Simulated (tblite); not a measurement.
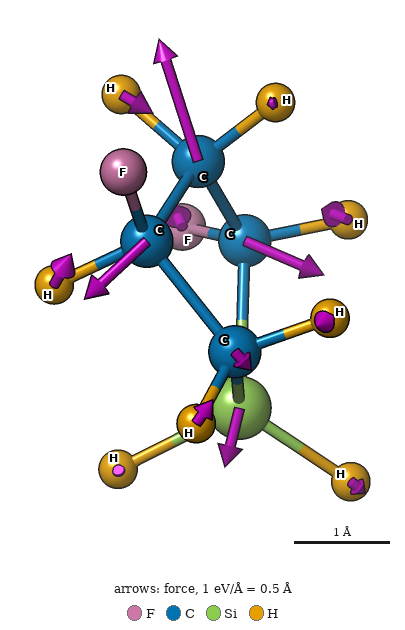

Starting geometry of C4H8F2Si with the computed forces as purple arrows. The picture is a ball-and-stick view, seen from a free direction.

The calculation used tblite 0.8.0, GFN2-xTB geometry optimisation, gas phase. 

### Is this structure relaxed? If not, where do the atoms go?

It isn't relaxed: the largest force vector, on a C atom, is 2.73 eV/Å. The final displacements have little in common with the starting forces (cosine between the two patterns 0.10). Over 72 geometry steps the energy falls by 0.546 eV. The largest moves after the best rigid fit, 0.81 Å, are those of F and H atoms. By element the largest moves are H 0.81 Å, F 0.81 Å, C 0.25 Å, Si 0.25 Å. Among the contacts that change: C–Si 1.883 → 1.930 Å, C–C 1.486 → 1.527 Å, C–F 1.354 → 1.394 Å, C–H 1.133 → 1.096 Å. Among the angles between lasting bonds that change: Si–C–H 104.2° → 117.3°, C–C–Si 96.5° → 104.8°, H–C–H 114.3° → 106.9°. Among other motions, torsion angles change about C–Si by about 40°, C–C by about 35°, C–Si by about 25°.

Time and hardware: the GFN2-xTB geometry optimisation behind this (15 atoms in its input) took 0.44 s on one thread of Arm Neoverse V1, with a peak memory of 0.18 GiB. The host was shared with other jobs, which can slow a run.
